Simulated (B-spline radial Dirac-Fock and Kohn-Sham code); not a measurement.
Neutral livermorium, O3 (5p3/2) edge at 557.7 eV (a computed orbital energy). Level of theory: the first Born approximation on oscillator strengths in a Dirac–Hartree–Slater potential with a Latter tail, continuum alone (no white lines or fine structure); calculated with a B-spline radial code.

Before looking at the plot, say what to expect. Its caption: Energy-differential cross section of an inner-shell edge in electron energy loss, for the beam voltage and collection angle in the key.

The spectrum shows a delayed maximum about 50 eV above the edge: 17 b/eV just above threshold, 35 b/eV at most and 7.9 b/eV 300 eV higher, for 100 kV, 100 mrad. Integrated over the first 100 eV that is 2450 b.

Here it is:

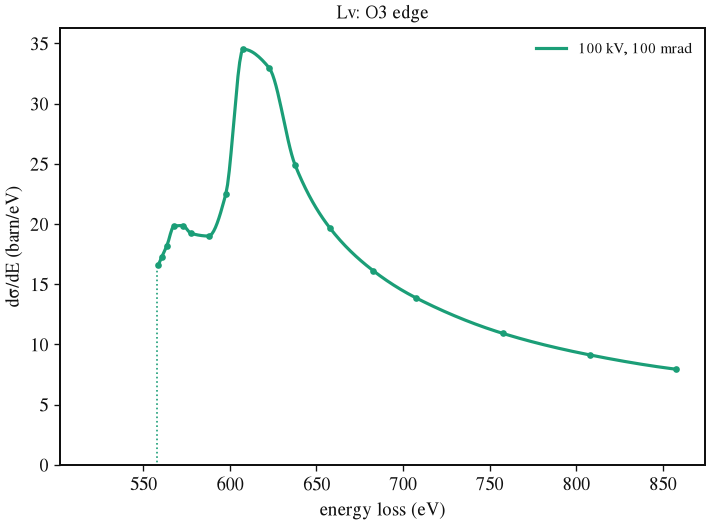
